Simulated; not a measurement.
## Run report: CH$_{7}$SSi$_{2}$ (charge +1), single-point calculation

- system: CH$_{7}$SSi$_{2}$, charge +1, multiplicity 2
- method: UKS RPBE-d3bjatm/def2-mTZVP

The geometry comes from this level: PBE0-D4/def2-TZVP.

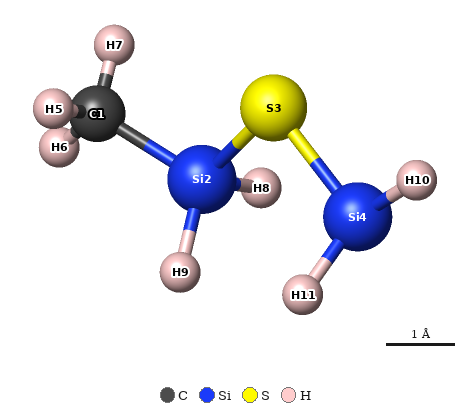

Figure 1. The structure (ball-and-stick view, seen at a tilt; atoms are numbered from 1 in the order of the input).

What the run reported

| quantity | value |
| --- | --- |
| outcome | refused by the program |
| hardware | 2 CPU threads, shared host |

Diagnosis

This input holds a deliberate fault: the charge and multiplicity don't fit the number of electrons. The program refused the input: “a molecule whose nuclei and cores have a total charge of 57 cannot have a net charge of 1 together with 1 unpaired electrons”

Input file
```yaml
crystal:
  periodic: [false, false, false]
  atoms:
    - {symbol: C, position_ang: [-0.815545, 1.899069, 0.492536]}
    - {symbol: Si, position_ang: [-0.561366, 0.232778, -0.299283]}
    - {symbol: S, position_ang: [1.541790, -0.208794, -0.237165]}
    - {symbol: Si, position_ang: [1.406298, -2.306184, -0.555383]}
    - {symbol: H, position_ang: [-0.489393, 1.886204, 1.534292]}
    - {symbol: H, position_ang: [-1.873534, 2.171986, 0.463747]}
    - {symbol: H, position_ang: [-0.249475, 2.668226, -0.037156]}
    - {symbol: H, position_ang: [-1.024520, 0.236660, -1.711135]}
    - {symbol: H, position_ang: [-1.292304, -0.838225, 0.430084]}
    - {symbol: H, position_ang: [2.800580, -2.825879, -0.584766]}
    - {symbol: H, position_ang: [0.622871, -2.972743, 0.524731]}
basis:
  gaussian: {orbitals: def2-mTZVP, point_charges: [{charge: 2.00, position_ang: [6.640, 0.957, 0.101]}]}
total_charge: 1
magnetization: {spin_polarized: true, initial_magnetization: 1}
hamiltonian: {xc: {name: RPBE}, dispersion: d3bjatm}
```

Launch command:
```bash
dft run in.yaml --threads 2 --pin off --events-out ev --progress --plain --max-ram 32768MiB --backend cpu
```

Log
```
Error: a molecule whose nuclei and cores have a total charge of 57 cannot have a net charge of 1 together with 1 unpaired electrons
```

The run behind this (11 atoms in its input) lasted 0.05 s of wall time on 2 threads of AMD EPYC 7R13. The machine was shared with other jobs. The program was a development build.
